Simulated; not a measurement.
## Electronic structure of CH5ClNSTa in real space

```
atom    x (Å)    y (Å)    z (Å)
   C  -1.4293  -0.6103  -0.0167
  Ta   0.3492   0.4475  -0.5721
   N   1.5945   0.1782   0.9047
   S   1.1399  -0.6062  -2.2756
  Cl  -0.2333   2.6446  -0.9511
   H  -1.8529  -0.1798   0.8990
   H  -1.2488  -1.6749   0.1497
   H  -2.1701  -0.5151  -0.8189
   H   1.4925   0.6352   1.8026
   H   2.4416  -0.3703   0.8812
```

Geometry: PBE0-D4/def2-TZVP; core potentials replace the inner electrons of Ta.

All numbers below come from RKS PBE0-D4/def2-TZVPP.

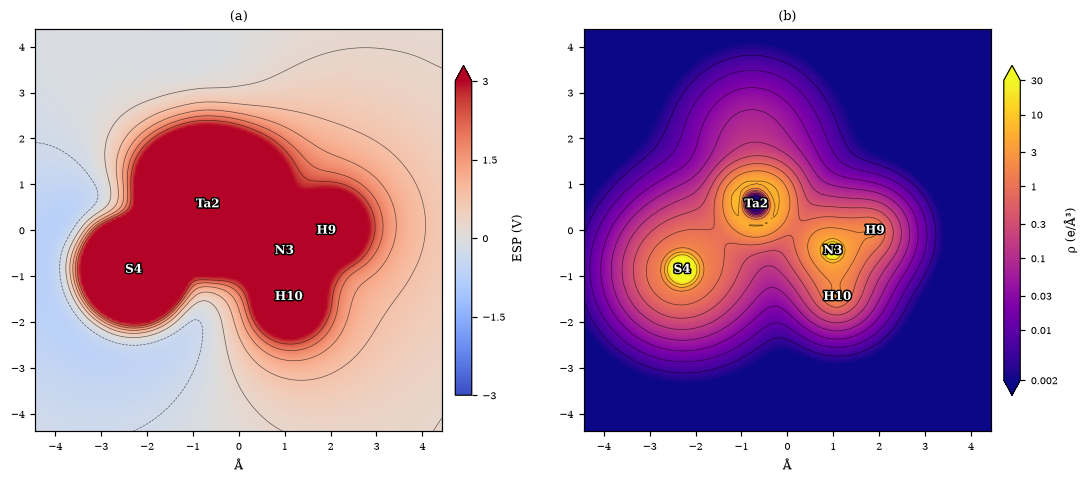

Figure 1. (a) molecular electrostatic potential; (b) electron density on the plane of atoms Ta2, N3 and H10.

Q: Interpret the plot.

A: Atoms in the plane: Ta, N, S and H. Ta–N (1.95 Å): ρ at the midpoint is about 1 e/Å³. Ta–S (2.15 Å): ρ at the midpoint is about 1 e/Å³. N–H (1.01 Å): ρ is about 2.9 e/Å³ halfway. In this plane, outside the dense part of the molecule, the potential is most negative (−0.7 V) near S4.

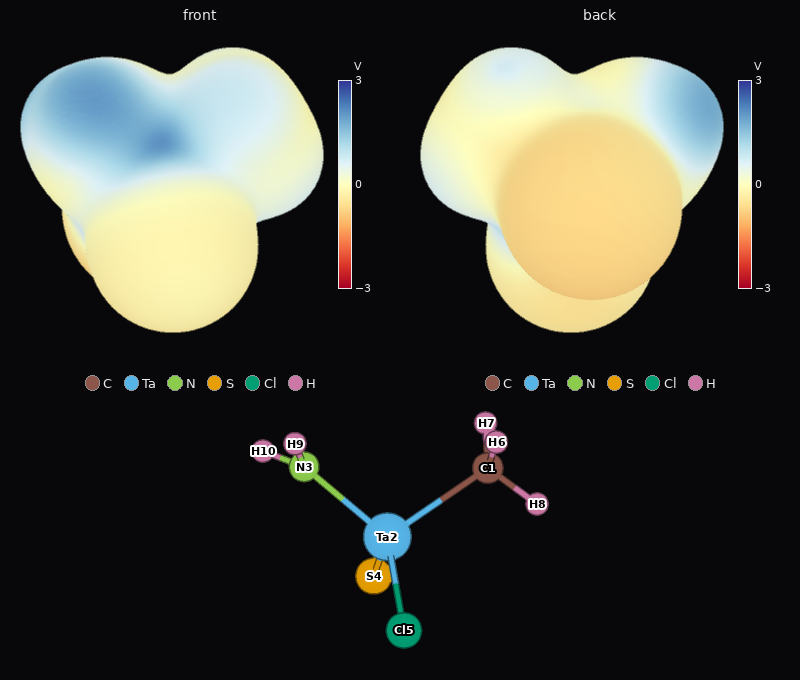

Figure 2. The molecular electrostatic potential painted on the density surface at 0.001 e/bohr³, seen from the front and from behind; red is negative and blue positive. The bare structure is drawn below in the same view.

Q: Where is the surface potential most negative and most positive?

A: The most negative region (about −0.8 V) lies over S4, the most positive (about +2.0 V) over Ta2 and H9.

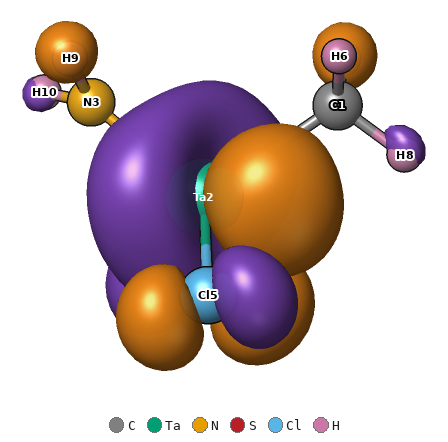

Figure 3. One frontier orbital at ±0.1 Å⁻³ᐟ² (orange and purple are the two phases), seen at a tilt.

Q: Which orbital is it: HOMO or LUMO?

A: The LUMO, at −1.95 eV. It lies mainly on Ta2 (about 60 %), S4 (about 15 %) and Cl5 (about 10 %).

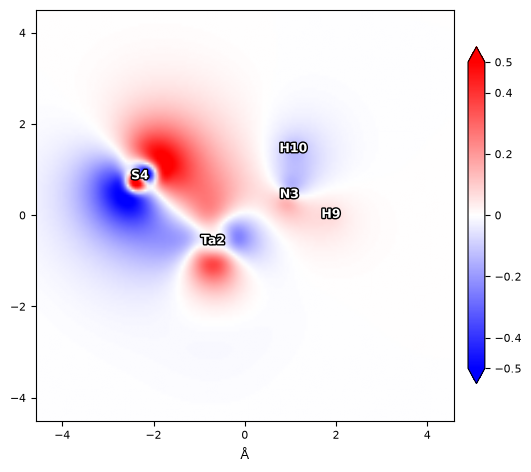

Figure 4. The HOMO−1 on the plane of atoms N3, Ta2 and S4 (values in Å⁻³ᐟ²; the overall sign is arbitrary).

Q: Describe this orbital and give its energy.

A: Its weight (Hirshfeld) is mainly on S4 (about 70 %) and Ta2 (about 20 %). Its energy is −7.68 eV.

Run time: the PBE0-D4/def2-TZVPP single point behind this (10 atoms in its input) took 22 s of wall time on one NVIDIA H100 GPU, with 2 threads of AMD EPYC 7R13. The command was `dft run in.yaml --threads 2 --pin off --events-out ev --progress --plain --max-ram 32768MiB --backend cuda --devices 0, --max-vram 18GiB`. The host and GPU were shared, so the time is rough. The program was a development build.
